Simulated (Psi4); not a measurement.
Single-point calculation of COP (charge −1) (part 1 of 2)

COP, charge −1, SMILES [O-]C#P, computed with OMP2/cc-pVTZ, RHF (Psi4 1.11).

The geometry comes from this level: GFN2-xTB.

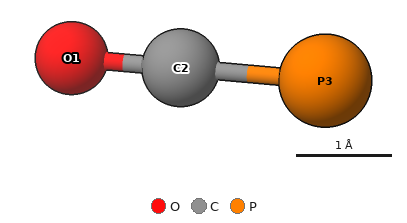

Figure 1. The structure (ball-and-stick view, seen at a tilt; atoms are numbered from 1 in the order of the input). Bond lengths as drawn: C–O 1.19 Å and C–P 1.58 Å.

Input (cop.py)
```python
import psi4

psi4.set_memory(1600000000)
psi4.set_num_threads(1)
psi4.core.set_output_file('psi4.out', False)

mol = psi4.geometry("""
-1 1
O      0.777240     0.927660     0.529290
C      0.076510     0.090600     0.052160
P     -0.853750    -1.018250    -0.581450
symmetry c1
""")

options = {'basis': 'cc-pVTZ', 'puream': True, 'e_convergence': 1e-09, 'd_convergence': 1e-08, 'scf_type': 'pk', 'num_frozen_docc': 7}
psi4.set_options(options)

energy_value = psi4.energy('omp2', molecule=mol)
print('E =', round(energy_value, 9))
for k, v in sorted(psi4.core.scalar_variables().items()):
    print(f'{k:45s} {v:18.10f}')
```

Machine: 1 thread of Intel Xeon (Granite Rapids), 192 GiB of memory available, shared host.

Command:
```bash
python cop.py
```

Log
```
=> Loading Basis Set <=

    Name: CC-PVTZ
    Role: ORBITAL
    Keyword: BASIS

         ---------------------------------------------------------
                                   SCF
                              RHF Reference
                        1 Threads,   1525 MiB Core
         ---------------------------------------------------------

  ==> Geometry <==

    Molecular point group: c1
    Full point group: Cs

    Geometry (in Angstrom), charge = -1, multiplicity = 1:

       Center              X                  Y                   Z               Mass
    ------------   -----------------  -----------------  -----------------  -----------------
         O            1.206641608377     1.194831579714     0.000000000000    15.994914619570
         C            0.360552078953     0.356095911223     0.000000000000    12.000000000000
         P           -0.762798992614    -0.754973840057    -0.000000000000    30.973761998420

  Running in c1 symmetry.

  Rotational constants: A = 3127973.94755  B =      0.19860  C =      0.19860 [cm^-1]
  Rotational constants: A = 93774299829.54434  B =   5953.92053  C =   5953.92016 [MHz]
  Nuclear repulsion =   74.376985910853563

  Charge       = -1
  Multiplicity = 1
  Electrons    = 30
  Nalpha       = 15
  Nbeta        = 15

  ==> Algorithm <==

  SCF Algorithm Type is PK.
  DIIS enabled.
  MOM disabled.
  Fractional occupation disabled.
  Guess Type is SAD.
  Energy threshold   = 1.00e-09
  Density threshold  = 1.00e-08
  Integral threshold = 1.00e-12

  ==> Primary Basis <==

  Basis Set: CC-PVTZ
    Blend: CC-PVTZ
    Number of shells: 32
    Number of basis functions: 94
    Number of Cartesian functions: 109
    Spherical Harmonics?: true
    Max angular momentum: 3

  ==> Integral Setup <==

  Using in-core PK algorithm.
   Calculation information:
      Number of atoms:                   3
      Number of AO shells:              32
      Number of primitives:            112
      Number of atomic orbitals:       109
      Number of basis functions:        94

      Integral cutoff                 1.00e-12
      Number of threads:                 1

  Performing in-core PK
  Using 19940690 doubles for integral storage.
  We computed 139573 shell quartets total.
  Whereas there are 139656 unique shell quartets.

  ==> DiskJK: Disk-Based J/K Matrices <==

    J tasked:                  Yes
    K tasked:                  Yes
    wK tasked:                  No
    Memory [MiB]:             1144
    Schwarz Cutoff:          1E-12

  Minimum eigenvalue in the overlap matrix is 1.0494167665E-03.
  Reciprocal condition number of the overlap matrix is 2.2974961386E-04.
    Using symmetric orthogonalization.

  ==> Pre-Iterations <==

  SCF Guess: Superposition of Atomic Densities via on-the-fly atomic UHF (no occupation information).

   -------------------------
    Irrep   Nso     Nmo
   -------------------------
     A         94      94
   -------------------------
    Total      94      94
   -------------------------

  ==> Iterations <==

                        Total Energy        Delta E     RMS |[F,P]|

   @RHF iter SAD:  -452.63767358462252   -4.52638e+02   0.00000e+00
   @RHF iter   1:  -453.43333063094082   -7.95657e-01   4.66276e-03 DIIS/ADIIS
   @RHF iter   2:  -453.48245084665081   -4.91202e-02   3.64448e-03 DIIS/ADIIS
   @RHF iter   3:  -453.52580021142103   -4.33494e-02   5.16259e-04 DIIS/ADIIS
   @RHF iter   4:  -453.52745998486387   -1.65977e-03   1.85992e-04 DIIS/ADIIS
   @RHF iter   5:  -453.52777848290742   -3.18498e-04   4.02488e-05 DIIS
   @RHF iter   6:  -453.52780809542691   -2.96125e-05   1.40263e-05 DIIS
   @RHF iter   7:  -453.52781025275738   -2.15733e-06   6.61312e-06 DIIS
   @RHF iter   8:  -453.52781049626236   -2.43505e-07   1.54646e-06 DIIS
   @RHF iter   9:  -453.52781051846000   -2.21976e-08   2.91462e-07 DIIS
   @RHF iter  10:  -453.52781051927565   -8.15646e-10   5.30106e-08 DIIS
   @RHF iter  11:  -453.52781051929850   -2.28511e-11   7.42785e-09 DIIS
  Energy and wave function converged.

  ==> Post-Iterations <==

    Orbital Energies [Eh]
    ---------------------

    Doubly Occupied:

       1A    -79.664309     2A    -20.363535     3A    -11.127948
       4A     -7.214118     5A     -5.108560     6A     -5.106204
       7A     -5.106204     8A     -1.204643     9A     -0.699890
      10A     -0.488495    11A     -0.375866    12A     -0.375866
      13A     -0.267147    14A     -0.090776    15A     -0.090776

    Virtual:

      16A      0.359329    17A      0.359330    18A      0.385531
      19A      0.449475    20A      0.627338    21A      0.627338
      22A      0.632402    23A      0.684773    24A      0.684773
      25A      0.702044    26A      0.702044    27A      0.753708
      28A      0.832367    29A      0.867486    30A      0.867486
      31A      0.928461    32A      1.056982    33A      1.067806
      34A      1.067808    35A      1.095660    36A      1.095660
      37A      1.443398    38A      1.521561    39A      1.521562
      40A      1.606694    41A      1.789708    42A      1.789708
      43A      1.853747    44A      1.853747    45A      1.862648
      46A      1.862648    47A      1.890695    48A      1.890696
      49A      1.928095    50A      2.152656    51A      2.152656
      52A      2.215322    53A      2.215323    54A      2.243483
      55A      2.416037    56A      2.464896    57A      2.464897
      58A      2.606441    59A      2.627449    60A      2.627450
      61A      2.896152    62A      2.896153    63A      3.027055
      64A      3.083310    65A      3.165692    66A      3.165692
      67A      3.484478    68A      3.484478    69A      3.521565
      70A      3.521565    71A      3.635827    72A      3.635827
      73A      3.967687    74A      4.160785    75A      4.181301
      76A      4.181303    77A      4.824065    78A      4.824065
      79A      5.255067    80A      5.653133    81A      5.799878
      82A      5.799878    83A      6.150262    84A      6.150262
      85A      7.029545    86A      7.029545    87A      7.086720
      88A      7.090747    89A      7.090783    90A      7.536767
      91A      7.536767    92A      7.717126    93A      8.662929
      94A     14.008882

    Final Occupation by Irrep:
              A
    DOCC [    15 ]
    NA   [    15 ]
    NB   [    15 ]

  @RHF Final Energy:  -453.52781051929850

   => Energetics <=

    Nuclear Repulsion Energy =             74.3769859108535627
    One-Electron Energy =                -781.2409190177741038
    Two-Electron Energy =                 253.3361225876220146
    Total Energy =                       -453.5278105192984981

Computation Completed

Properties will be evaluated at   0.000000,   0.000000,   0.000000 [a0]

Properties computed using the SCF density matrix

 Multipole Moments:

 ------------------------------------------------------------------------------------
     Multipole            Electronic (a.u.)      Nuclear  (a.u.)        Total (a.u.)
 ------------------------------------------------------------------------------------

 L = 1.  Multiply by 2.5417464519 to convert [e a0] to [Debye]
 Dipole X            :         -0.5711540            0.7076277            0.1364737
 Dipole Y            :         -0.5655018            0.7003712            0.1348695
 Dipole Z            :          0.0000000            0.0000000            0.0000000
 Magnitude           :                                                    0.1918720

 ------------------------------------------------------------------------------------

	total time  =          2 seconds =       0.03 minutes
  Constructing Basis Sets for DFOCC...

   => Loading Basis Set <=

    Name: (CC-PVTZ AUX)
    Role: JKFIT
    Keyword: DF_BASIS_SCF

   => Loading Basis Set <=

    Name: (CC-PVTZ AUX)
    Role: RIFIT
    Keyword: DF_BASIS_CC

  Module DFOCC Options:
  ----------------------------------------------------------------------------
  ACTIVE                        => (empty)
  BASIS_RELATIVISTIC            => (empty)
  BENCH                         => (empty)
  CC_DIIS_MAX_VECS              => (empty)
  CC_DIIS_MIN_VECS              => (empty)
  CC_LAMBDA                     => (empty)
  CC_MAXITER                    => (empty)
  CC_TYPE                       => (empty)
  CHOLESKY                      => FALSE           !
  CHOLESKY_TOLERANCE            => (empty)
  CI_TYPE                       => (empty)
  COMPUT_S2                     => (empty)
  CUBEPROP_BASIS_FUNCTIONS      => (empty)
  CUBEPROP_FILEPATH             => (empty)
  CUBEPROP_ISOCONTOUR_THRESHOLD => (empty)
  CUBEPROP_ORBITALS             => (empty)
  CUBEPROP_TASKS                => (empty)
  CUBIC_BASIS_TOLERANCE         => (empty)
  CUBIC_BLOCK_MAX_POINTS        => (empty)
  CUBIC_GRID_OVERAGE            => (empty)
  CUBIC_GRID_SPACING            => (empty)
  CUTOFF                        => (empty)
  DDX                           => (empty)
  DEBUG                         => (empty)
  DERTYPE                       => (empty)
  DF_BASIS_CC                   => (empty)
  DIE_IF_NOT_CONVERGED          => (empty)
  DKH_ORDER                     => (empty)
  DOCC                          => (empty)
  DO_DIIS                       => (empty)
  DO_LEVEL_SHIFT                => (empty)
  DO_SCS                        => FALSE           !
  DO_SOS                        => FALSE           !
  E3_SCALE                      => (empty)
  EKT_IP                        => (empty)
  EXTERNAL_POTENTIAL_SYMMETRY   => (empty)
  E_CONVERGENCE                 => 1e-09           !
  FREEZE_CORE                   => (empty)
  FREEZE_CORE_POLICY            => (empty)
  FROZEN_DOCC                   => (empty)
  FROZEN_UOCC                   => (empty)
  HESS_TYPE                     => (empty)
  INTEGRAL_CUTOFF               => (empty)
  INTEGRAL_PACKAGE              => (empty)
  LEVEL_SHIFT                   => (empty)
  LINEQ_SOLVER                  => (empty)
  LITERAL_CFOUR                 => (empty)
  LS_THC_BASIS_TOLERANCE        => (empty)
  LS_THC_DF                     => (empty)
  LS_THC_PRUNING_SCHEME         => (empty)
  LS_THC_RADIAL_POINTS          => (empty)
  LS_THC_SPHERICAL_POINTS       => (empty)
  LS_THC_S_EPSILON              => (empty)
  LS_THC_WEIGHTS_TOLERANCE      => (empty)
  MAT_NUM_COLUMN_PRINT          => (empty)
  MAX_MOGRAD_CONVERGENCE        => (empty)
  MAX_RADIAL_MOMENT             => (empty)
  MBIS_D_CONVERGENCE            => (empty)
  MBIS_MAXITER                  => (empty)
  MBIS_PRUNING_SCHEME           => (empty)
  MBIS_RADIAL_POINTS            => (empty)
  MBIS_SPHERICAL_POINTS         => (empty)
  MOLDEN_WITH_VIRTUAL           => (empty)
  MOLDEN_WRITE                  => (empty)
  MO_DIIS_NUM_VECS              => (empty)
  MO_MAXITER                    => (empty)
  MO_STEP_MAX                   => (empty)
  MP2_AMP_TYPE                  => (empty)
  MP2_OS_SCALE                  => (empty)
  MP2_SOS_SCALE                 => (empty)
  MP2_SOS_SCALE2                => (empty)
  MP2_SS_SCALE                  => (empty)
  MP2_TYPE                      => (empty)
  MP_TYPE                       => (empty)
  NAT_ORBS                      => FALSE           !
  NUM_FROZEN_DOCC               => 7               !
  NUM_FROZEN_UOCC               => (empty)
  NUM_GPUS                      => (empty)
```

Time and hardware: the Psi4 run behind this (3 atoms in its input) took 10 s of wall time on one thread of Intel Xeon 6975P-C (Granite Rapids). The machine was shared, so the time is rough.
